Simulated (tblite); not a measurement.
## Run report: C₃H₇NO, saddle-point search

C₃H₇NO, SMILES CN(C)C=O, computed with GFN2-xTB saddle search (eigenvector following) and harmonic vibrations, gas phase (tblite 0.8.0).

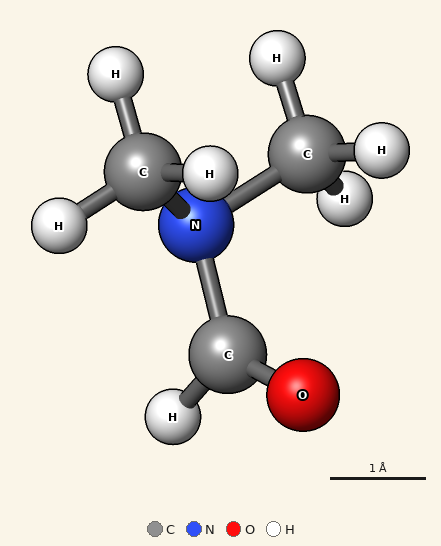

**Figure 1.** The input geometry (ball-and-stick view, seen at a tilt). Bond lengths as drawn: C–H 1.09 to 1.11 Å, C–N 1.43 to 1.46 Å and C–O 1.19 Å.

### Summary

```json
{"quantity": "outcome", "value": "converged"}
{"quantity": "total energy", "value": "−461.1780 eV"}
{"quantity": "point group", "value": "Cs"}
{"quantity": "hardware", "value": "1 CPU thread, shared host"}
{"quantity": "wall time", "value": "0.67 s"}
{"quantity": "peak memory", "value": "0.19 GiB"}
```

### Input file
```
{"job": {"xc": "GFN2-xTB", "basis": "xTB", "kind": "saddle"}, "charge": 0, "multiplicity": 1}
C      0.734023     0.150445     1.101168
N     -0.415596    -0.136577     0.251002
C     -0.059424    -1.028322    -0.846354
C     -0.965191     1.078140    -0.258745
O     -0.403776     1.863359    -0.958919
H      1.572501     0.591284     0.546814
H      1.057748    -0.782277     1.559925
H      0.425355     0.840324     1.885282
H      0.710948    -0.604576    -1.503626
H      0.306297    -1.961374    -0.421491
H     -0.953296    -1.234138    -1.433547
H     -2.009587     1.223713     0.078491
```

The first line tells a small driver script what to run in tblite; the rest is the geometry in Å.

Launch command:
```bash
OMP_NUM_THREADS=1 python <driver script> task.json out
```

### Output
```
step      E/eV     max force
  0    -461.17753   0.0071
  1    -461.17797   0.0233
  2    -461.17799   0.0017
lowest wavenumbers (cm-1): -304.9 199.1 204.0 256.1 271.2 375.3
```

### Trajectory as extended XYZ (Å, eV, eV/Å), 3 frames, from step=0 to step=2
```
12
Properties=species:S:1:pos:R:3:forces:R:3 step=0 energy=-461.17753
C     0.7340    0.1504    1.1012    0.0010   0.0000   0.0000
N    -0.4156   -0.1366    0.2510    0.0000   0.0010   0.0010
C    -0.0594   -1.0283   -0.8464   -0.0010   0.0000   0.0010
C    -0.9652    1.0781   -0.2587    0.0010   0.0000  -0.0010
O    -0.4038    1.8634   -0.9589    0.0010  -0.0010  -0.0010
H     1.5725    0.5913    0.5468   -0.0020   0.0060   0.0010
H     1.0577   -0.7823    1.5599    0.0050  -0.0010  -0.0050
H     0.4254    0.8403    1.8853    0.0000  -0.0040   0.0040
H     0.7109   -0.6046   -1.5036    0.0010  -0.0020   0.0020
H     0.3063   -1.9614   -0.4215   -0.0030   0.0000   0.0010
H    -0.9533   -1.2341   -1.4335   -0.0010   0.0010   0.0010
H    -2.0096    1.2237    0.0785    0.0000  -0.0010  -0.0030
12
Properties=species:S:1:pos:R:3:forces:R:3 step=1 energy=-461.17797
C     0.7350    0.1538    1.1009    0.0100   0.0010   0.0100
N    -0.4156   -0.1349    0.2528    0.0020   0.0000  -0.0010
C    -0.0623   -1.0312   -0.8419    0.0010  -0.0020  -0.0020
C    -0.9626    1.0787   -0.2628    0.0010   0.0010  -0.0010
O    -0.3999    1.8577   -0.9688   -0.0010  -0.0020   0.0020
H     1.5588    0.6287    0.5512   -0.0140  -0.0090   0.0120
H     1.0842   -0.7841    1.5308   -0.0060   0.0210  -0.0080
H     0.4174    0.8150    1.9067    0.0090  -0.0130  -0.0140
H     0.7199   -0.6187   -1.4924   -0.0030  -0.0020   0.0020
H     0.2858   -1.9698   -0.4138   -0.0020   0.0050  -0.0020
H    -0.9541   -1.2240   -1.4367    0.0030   0.0000   0.0010
H    -2.0065    1.2288    0.0739    0.0000   0.0000   0.0000
12
Properties=species:S:1:pos:R:3:forces:R:3 step=2 energy=-461.17799
C     0.7351    0.1536    1.1009   -0.0010   0.0000  -0.0010
N    -0.4155   -0.1349    0.2527    0.0000   0.0000   0.0000
C    -0.0620   -1.0310   -0.8421    0.0000   0.0000   0.0000
C    -0.9630    1.0785   -0.2625    0.0000   0.0000   0.0000
O    -0.4006    1.8579   -0.9684    0.0000   0.0000   0.0000
H     1.5594    0.6263    0.5515    0.0010   0.0010  -0.0010
H     1.0827   -0.7833    1.5324    0.0010  -0.0010   0.0000
H     0.4184    0.8162    1.9052   -0.0010   0.0010   0.0010
H     0.7198   -0.6183   -1.4927    0.0000   0.0000   0.0000
H     0.2862   -1.9694   -0.4143    0.0000   0.0000   0.0000
H    -0.9537   -1.2240   -1.4370    0.0000   0.0000   0.0000
H    -2.0068    1.2283    0.0744    0.0000   0.0000   0.0000
```

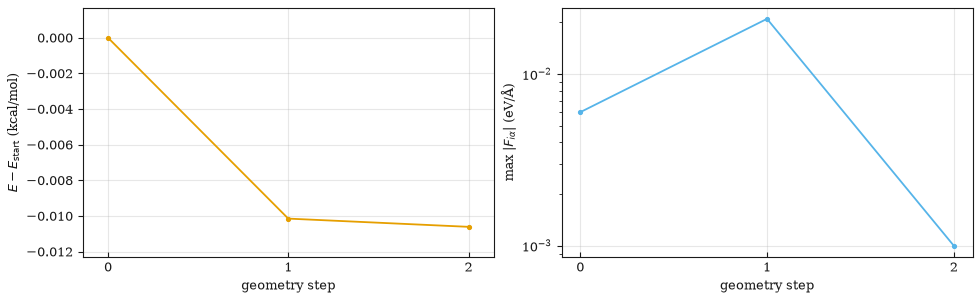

**Figure 2.** Progress of the saddle-point search, step by step (steps are counted from 0).

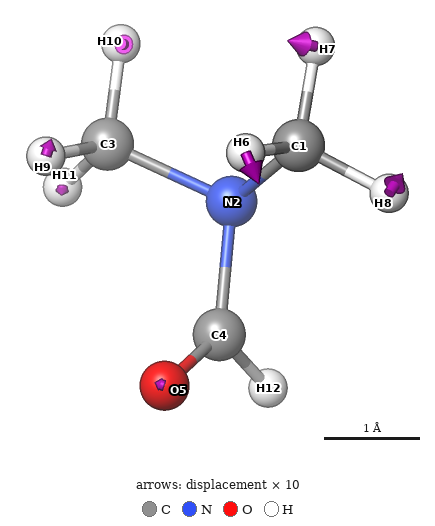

**Figure 3.** The starting structure with the displacements as pink arrows, magnified 10 times (ball-and-stick view, seen at a tilt). The two geometries are laid on each other by the best rigid fit. The largest moves after the best rigid fit, 0.038 Å, are those of H6 and H7. Largest moves by element: H 0.038 Å, O 0.011 Å, C 0.006 Å, N 0.002 Å. After 2 geometry steps the energy has fallen by 0.01 kcal/mol. The largest force component goes from 0.006 to 0.001 eV/Å. (Atoms are counted from 1 in the order of the input.)

Hardware: one thread of Arm Neoverse V2. The machine was shared with other jobs.
